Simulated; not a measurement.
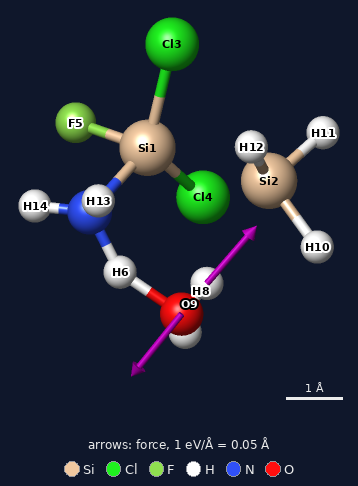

Starting geometry of Si2NH8OCl2F (started from a transition state, displaced along its imaginary mode) with the computed forces as purple arrows. A ball-and-stick model, seen at a tilt.

Computed with RKS PBE0-D4/def2-TZVP. (force threshold 0.005 eV/Å; at most 200 steps)

Question: Is this structure relaxed? If not, where do the atoms go?

Answer: It isn't relaxed: the largest force vector, on the O atom, is 29.97 eV/Å. The final displacements have little in common with the starting forces (cosine between the two patterns −0.07). The largest move after the best rigid fit is that of the F atom, 1.96 Å. Largest moves by element: F 1.96 Å, Cl 1.69 Å, H 1.45 Å, O 0.60 Å, N 0.56 Å, Si 0.45 Å. Among the contacts that change: Cl–Si 3.180 → 3.832 Å, H–O 1.344 → 1.970 Å, Si–Si 2.836 → 2.338 Å, Cl–Si 3.504 → 3.216 Å. New bonds form: Si–Si (2.84 → 2.34 Å). Bond angles that change, for instance: Cl–Si–N 114.0° → 175.0°, Cl–Si–N 121.2° → 86.2°, Cl–Si–Cl 123.3° → 97.3°. The energy falls by 4.378 eV in 39 accepted moves (40 points after the start). Largest force component: 24 eV/Å at the start, 0.0042 eV/Å at the end. The line search rejected the trial step at point 14 of the run, counted from 0. The run took about 110 s of wall time on a shared GPU.

Hardware used: one NVIDIA H100 GPU, with 4 threads of AMD EPYC 7R13. The host and GPU were shared with other jobs. The program was a development build.
